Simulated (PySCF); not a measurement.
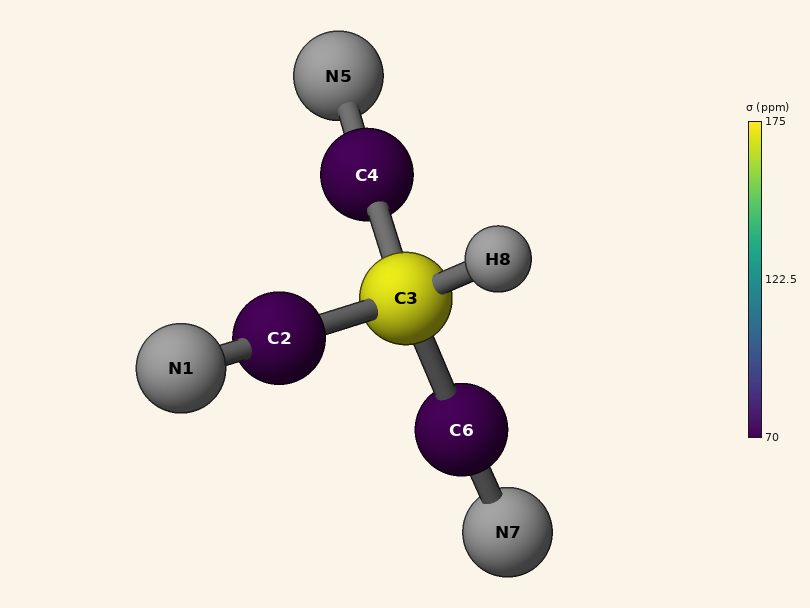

Atoms are coloured by their isotropic NMR shieldings (C only, the others grey). Computed geometry: PBE0-D3(BJ)/def2-SVP optimisation. No frequency run is at hand to confirm it as a minimum. Method: GIAO PBE0/pcSseg-1 NMR shielding, non-relativistic, IEF-PCM water (PySCF 2.14.0).

Give the isotropic NMR shieldings of the C atoms atom by atom.

```tsv
atom	σ (ppm)
C2	70.6
C3	170.3
C4	70.6
C6	70.6
```

The PBE0/pcSseg-1 NMR shielding run behind this (8 atoms in its input) took 6.9 s on one thread of AMD EPYC 7B13, with a peak memory of 0.62 GiB. The host was shared with other jobs, which can slow a run.
